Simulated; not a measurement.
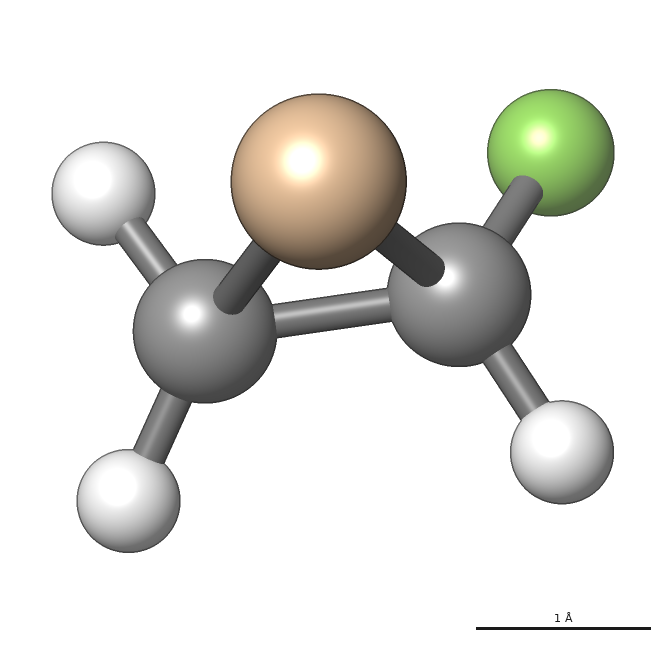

Ball-and-stick drawing of a structure. Every bond is drawn as one stick, whatever its order. Colours: fluorine green, carbon grey, silicon light orange, hydrogen white.

The geometry was computed by an optimisation with PBE0-D4/def2-TZVP. No frequency run is at hand to confirm it as a minimum.

Question: What is the molecular formula?

Answer: C₂H₃FSi, 7 atoms: 2 carbon, 3 hydrogen, 1 fluorine and 1 silicon.

Question: How many atoms are distinct by symmetry?

Answer: 7: 1 F, 1 C, 1 C, 1 Si, 1 H, 1 H, 1 H.

Question: What is the point group of this geometry?

Answer: C1.

Question: Count the bonded pairs by element.

Answer: 3 C–H, 2 C–Si, 1 C–F, 1 C–C. Sticks follow a distance rule.

The parts below concern this one geometry. Atoms keep their numbers from picture to picture.

**Geometry**

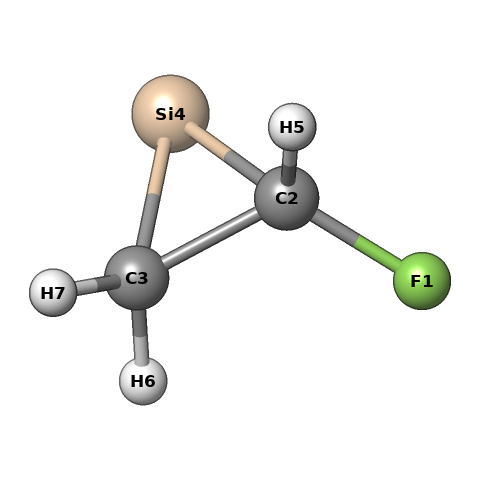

Atoms carry their numbers in the input. No frequency run is at hand to confirm it as a minimum.

Give the bond lengths.

```tsv
bond	length (Å)
F1–C2	1.378
C2–C3	1.479
C2–Si4	1.905
C2–H5	1.090
C3–Si4	1.901
C3–H6	1.097
C3–H7	1.085
```

**Dipole moment**

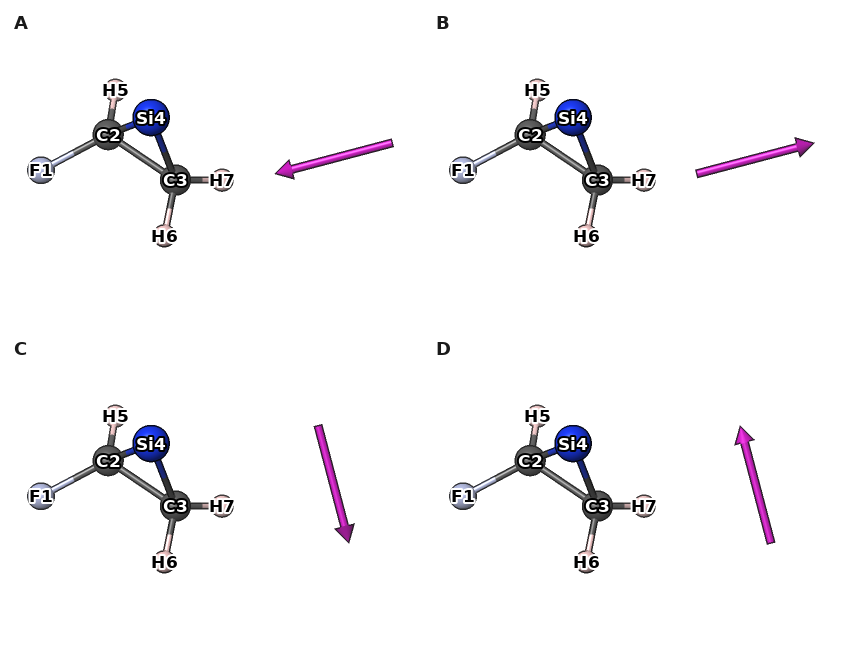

The same molecule four times, each with an arrow. No frequency run is at hand to confirm it as a minimum. Properties computed with RKS PBE0-D4/def2-TZVP.

Question: Which arrow points along the dipole moment, from the negative to the positive end?

Answer: B. The dipole moment is 1.79 D; it points from the side of F1 to the side of H7 (the outermost atoms at the two ends).

**Electronic properties**

No frequency run is at hand to confirm it as a minimum. Method: RKS PBE-D4/def2-TZVPP.

Question: Estimate the dispersion correction.

Answer: −12.7 kJ/mol.

**Charges**

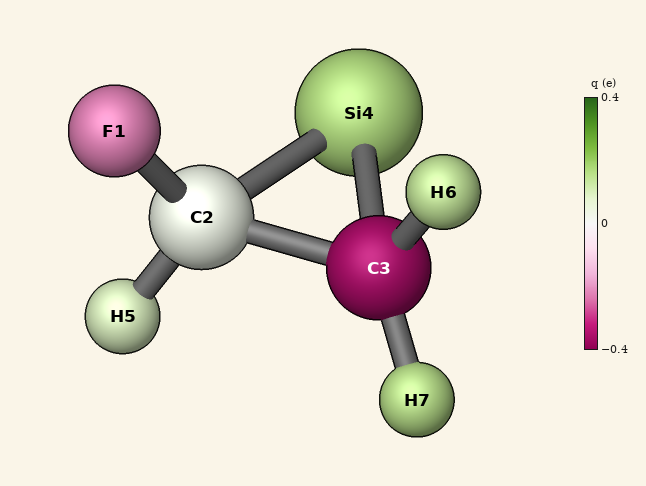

Atoms are coloured by their Mulliken charges. No frequency run is at hand to confirm it as a minimum. Level of theory: RKS PBE0-D4/def2-TZVP.

Question: Which atom carries the highest charge (most positive or least negative)?

Answer: Si4 (0.17 e).

Question: And the lowest?

Answer: C3 (−0.36 e).

List the Mulliken charges.

```json
{"atom": "F1", "value (e)": "−0.22"}
{"atom": "C2", "value (e)": "0.03"}
{"atom": "C3", "value (e)": "−0.36"}
{"atom": "Si4", "value (e)": "0.17"}
{"atom": "H5", "value (e)": "0.10"}
{"atom": "H6", "value (e)": "0.14"}
{"atom": "H7", "value (e)": "0.15"}
```

Mulliken values depend strongly on the basis set and can even reverse the polarity of a bond.

Wall time of the runs with 7 atoms in the input: PBE-D4/def2-TZVPP, 1.6 s; PBE0-D4/def2-TZVP, 20 s. They ran on 2 threads of Arm Neoverse V2. Launch command: `dft run in.yaml --threads 2 --pin off --events-out ev --progress --plain --max-ram 4352MiB`. Each time covers all that its run computed. The hosts were shared, so the times are rough. The program was a development build.
